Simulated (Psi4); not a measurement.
# UPBE0/def2-QZVPPD (density fitting, sweep point 7) run of CrH4 (SMILES [H][Cr]([H])([H])[H])

What is the vertical ionisation energy of CrH4 at UPBE0/def2-QZVPPD (density fitting, sweep point 7)? 

Program for the calculation: Psi4 1.11.

## (1) The system as given

The species is CrH4 (5 atoms), meant as a triplet with charge 0. As SMILES, `[H][Cr]([H])([H])[H]`. The shape comes from GFN2-xTB, which is rough for such elements, and wasn't checked as a minimum.

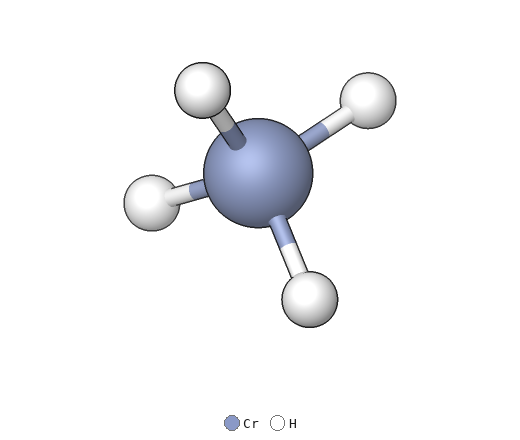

The structure, seen from a chosen angle (chromium light blue, hydrogen white).

## (2) A single-point energy at UPBE0/def2-QZVPPD (density fitting, sweep point 7)

Input file crh4.inp:

```
memory 1600 mb

molecule system {
  0 3
  Cr    -0.002300     0.001930     0.000380
  H      0.009710    -0.019490     1.552760
  H      1.458230     0.009740    -0.528040
  H     -0.736930     1.274070    -0.500210
  H     -0.728720    -1.266260    -0.524880
  symmetry c1
}

set globals {
  reference uks
  puream true
  scf_type df
  dft_radial_points 99
  dft_spherical_points 590
  maxiter 150
}

e, wfn = energy("pbe0/def2-QZVPPD", return_wfn=True)
```

Command:

```bash
$ psi4 -i crh4.inp -o crh4.out -n 1
```

crh4.out:

```text
[...]
  Running in c1 symmetry.
[...]
  Nuclear repulsion =   33.970233076583447
[...]
  Multiplicity = 3
[...]
  Nalpha       = 15
  Nbeta        = 13
[...]
    Number of basis functions: 225
[...]
   @DF-UKS iter   1: -1042.36391012109425    3.52254e+00   1.64416e-02 DIIS/ADIIS
[...]
   @DF-UKS iter  13: -1046.52901185512519   -1.84054e-07   5.65913e-07 DIIS
[...]
   @S^2 Observed:                2.177345762E+00
[...]
    Orbital Energies [Eh]
    ---------------------
    Alpha Occupied:
       1A   -216.060763     2A    -24.887318     3A    -21.141258
       4A    -21.141224     5A    -21.141183     6A     -3.021297
       7A     -1.955578     8A     -1.955532     9A     -1.955476
      10A     -0.364895    11A     -0.347464    12A     -0.347341
      13A     -0.347222    14A     -0.328673    15A     -0.328596
    Alpha Virtual:
      16A     -0.104854    17A     -0.104529    18A     -0.104287
      19A      0.027020    20A      0.043520    21A      0.043529
      22A      0.043540    23A      0.095961    24A      0.096045
      25A      0.096160    26A      0.103994    27A      0.104091
[...]
  @DF-UKS Final Energy: -1046.52901185512519
   => Energetics <=
    Nuclear Repulsion Energy =             33.9702330765834475
    One-Electron Energy =               -1505.2349610336098067
    Two-Electron Energy =                 462.3408877817068969
    DFT Exchange-Correlation Energy =     -37.6051716798057427
    Empirical Dispersion Energy =           0.0000000000000000
    VV10 Nonlocal Energy =                  0.0000000000000000
    Total Energy =                      -1046.5290118551251908
[...]
 Multipole Moments:
 ------------------------------------------------------------------------------------
     Multipole            Electronic (a.u.)      Nuclear  (a.u.)        Total (a.u.)
 ------------------------------------------------------------------------------------
 L = 1.  Multiply by 2.5417464519 to convert [e a0] to [Debye]
 Dipole X            :         -0.0160845            0.0107660           -0.0053184
 Dipole Y            :          0.0134894           -0.0090513            0.0044381
 Dipole Z            :          0.0027316           -0.0017709            0.0009607
 Magnitude           :                                                    0.0069932
[...]
```

Wall time 41 s (1 thread of AMD EPYC 9R45 (Zen 5), shared host); peak memory 1.1 GiB.

## (3) The doublet cation at the same level

Input file calc.inp:

```
memory 1.6 GB

molecule mol {
  1 2
  Cr    -0.002300     0.001930     0.000380
  H      0.009710    -0.019490     1.552760
  H      1.458230     0.009740    -0.528040
  H     -0.736930     1.274070    -0.500210
  H     -0.728720    -1.266260    -0.524880
  symmetry c1
}

set {
  basis                def2-QZVPPD
  reference            uks
  puream               true
  scf_type             df
  dft_radial_points    99
  dft_spherical_points 590
  maxiter              150
}

result, w = energy('pbe0', return_wfn=True)
```

Command:

```bash
$ psi4 -n 1 calc.inp calc.out
```

calc.out:

```text
[...]
  Running in c1 symmetry.
[...]
  Nuclear repulsion =   33.970233076583447
[...]
  Multiplicity = 2
[...]
  Nalpha       = 14
  Nbeta        = 13
[...]
    Number of basis functions: 225
[...]
   @DF-UKS iter   1: -1042.26320440491031    3.62325e+00   1.58765e-02 DIIS/ADIIS
[...]
   @DF-UKS iter  24: -1046.14478317588896   -1.34083e-07   5.89917e-07 DIIS
[...]
   @S^2 Observed:                9.328599707E-01
[...]
    Orbital Energies [Eh]
    ---------------------
    Alpha Occupied:
       1A   -216.390063     2A    -25.212154     3A    -21.473464
       4A    -21.463546     5A    -21.463531     6A     -3.322865
       7A     -2.253704     8A     -2.253672     9A     -2.252373
      10A     -0.649712    11A     -0.649584    12A     -0.628161
      13A     -0.622826    14A     -0.617797
    Alpha Virtual:
      15A     -0.440824    16A     -0.377370    17A     -0.377050
      18A     -0.366480    19A     -0.116577    20A     -0.116370
      21A     -0.115968    22A     -0.112954    23A     -0.074189
      24A     -0.071816    25A     -0.071568    26A     -0.071533
[...]
  @DF-UKS Final Energy: -1046.14478317588896
   => Energetics <=
    Nuclear Repulsion Energy =             33.9702330765834475
    One-Electron Energy =               -1496.5365074294563783
    Two-Electron Energy =                 453.7547415142886393
    DFT Exchange-Correlation Energy =     -37.3332503373047544
    Empirical Dispersion Energy =           0.0000000000000000
    VV10 Nonlocal Energy =                  0.0000000000000000
    Total Energy =                      -1046.1447831758889606
[...]
 Multipole Moments:
 ------------------------------------------------------------------------------------
     Multipole            Electronic (a.u.)      Nuclear  (a.u.)        Total (a.u.)
 ------------------------------------------------------------------------------------
 L = 1.  Multiply by 2.5417464519 to convert [e a0] to [Debye]
 Dipole X            :         -0.0135650            0.0107660           -0.0027989
 Dipole Y            :          0.0112677           -0.0090513            0.0022164
 Dipole Z            :          0.0021952           -0.0017709            0.0004243
 Magnitude           :                                                    0.0035954
[...]
```

Wall time 71 s (1 thread of AMD EPYC 9R45 (Zen 5), shared host); peak memory 1.1 GiB.

## (4) Summary of results

Level: UPBE0/def2-QZVPPD (density fitting, sweep point 7).

| quantity | value |
| --- | --- |
| triplet CrH4: total energy | -1046.52901 Eh |
| triplet CrH4: dipole moment | 0.02 D |
| triplet CrH4: HOMO energy (highest over α and β) | -8.94 eV |
| triplet CrH4: LUMO energy (lowest over α and β) | -2.85 eV |
| triplet CrH4: ⟨S²⟩ | 2.177 |
| doublet cation: total energy | -1046.14478 Eh |
| doublet cation: HOMO energy (highest over α and β) | -16.81 eV |
| doublet cation: LUMO energy (lowest over α and β) | -12.00 eV |
| doublet cation: ⟨S²⟩ | 0.933 |
| vertical ionisation energy (to the doublet cation) | 10.455 eV |

Removing an electron at fixed nuclei costs 10.46 eV (1009 kJ/mol). ⟨S²⟩ (triplet CrH4) is 2.18 where a pure triplet has 2.00: the reference is spin-contaminated. ⟨S²⟩ (doublet cation) is 0.93 where a pure doublet has 0.75: the reference is spin-contaminated.
